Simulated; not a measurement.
## BH5Se: geometry relaxation

System: BH5Se.
Method: RKS BHLYP-D4/def2-SVP.

The input holds or restrains some coordinates. It belongs to a series of runs on one base structure; here: pulled along the bonds that form and break, towards end A.

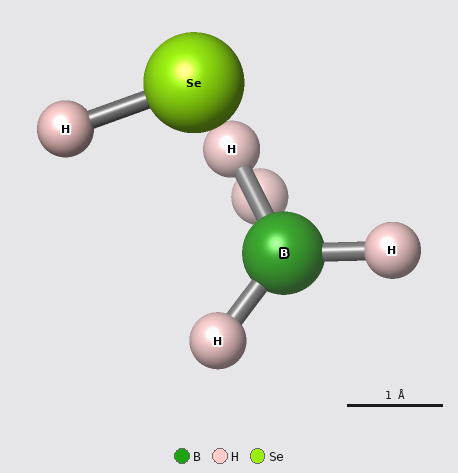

Fig. 1: The structure as given in the input (ball-and-stick view, seen at a tilt). Bond lengths as drawn: B–H 1.16 to 1.35 Å and H–Se 1.44 Å.

### Input file
```yaml
crystal:
  periodic: [false, false, false]
  atoms:
    - { symbol: B, position_ang: [-0.2968, -0.2671, -0.6534] }
    - { symbol: H, position_ang: [0.221, -1.4849, 0.0798] }
    - { symbol: H, position_ang: [0.5198, 0.1033, -1.3925] }
    - { symbol: H, position_ang: [-1.4143, -0.4535, -0.9092] }
    - { symbol: H, position_ang: [0.1183, -0.6466, 0.5789] }
    - { symbol: Se, position_ang: [-0.2697, 1.2034, 1.2198] }
    - { symbol: H, position_ang: [1.1218, 1.5454, 1.0765] }
basis:
  gaussian: { orbitals: def2-SVP }
hamiltonian:
  xc: bhlyp
  dispersion: d4
relax:
  f_tol: 0.15
  max_steps: 25
  restrain:
    - { distance: [0, 5], at: 3.34, k: 30.0 }
    - { distance: [4, 1], at: 1.92, k: 30.0 }
    - { distance: [0, 1], at: 1.15, k: 30.0 }
    - { distance: [4, 5], at: 1.51, k: 30.0 }
```

Launched with:
```bash
dft run input.yaml --threads 1 --pin off --max-ram 2048MiB --backend cpu --events-out ev --progress --plain --runs-dir out
```

### Output
```
Error: YAML parse error: error: line 14 column 7: hamiltonian.xc: unknown variant `bhlyp`, expected one of `lda`, `lda-pw`, `pw92`, `pbe`, `pbesol`, `rpbe`, `revpbe`, `blyp`, `pbe0`, `revpbe0`, `b3lyp`, `b3lyp5`, `hse06`, `wpbeh`, `hiss`, `lc_wpbe`, `cam_b3lyp`, `hf`, `r2scan`, `r2scanh`, `r2scan0`, `r2scan50`
  --> <input>:14:7
   |
12 |   gaussian: { orbitals: def2-SVP }
13 | hamiltonian:
14 |   xc: bhlyp
   |       ^ hamiltonian.xc: unknown variant `bhlyp`, expected one of `lda`, `lda-pw`, `pw92`, `pbe`, `pbesol`, `rpbe`, `revpbe`, `blyp`, `pbe0`, `revpbe0`, `b3lyp`, `b3lyp5`, `hse06`, `wpbeh`, `hiss`, `lc_wpbe`, `cam_b3lyp`, `hf`, `r2scan`, `r2scanh`, `r2scan0`, `r2scan50`
15 |   dispersion: d4
16 | relax:
   |
```

### Outcome

```csv
quantity,value
outcome,refused by the program
hardware,"1 thread of Arm Neoverse V2, 112 GiB of memory available, shared host"
```

### Diagnosis

The program refused the input: “YAML parse error: error: line 14 column 7: hamiltonian.xc: unknown variant `bhlyp`, expected one of `lda`, `lda-pw`, `pw92`, `pbe`, `pbesol`, `rpbe`, `revpbe`, `blyp`, `pbe0`, `revpbe0`, `b3lyp`, `b3lyp5`, `hse06`, `wpbeh`, `hiss`, `lc_wpbe`, `cam_b3lyp`, `hf`, `r2scan`, `r2scanh`, `r2scan0`, `r2scan50` --> …”

Time and hardware: the BHLYP-D4/def2-SVP relaxation behind this (7 atoms in its input) lasted 0.01 s of wall time on one thread of Arm Neoverse V2. The machine was shared, and the program was a development build.
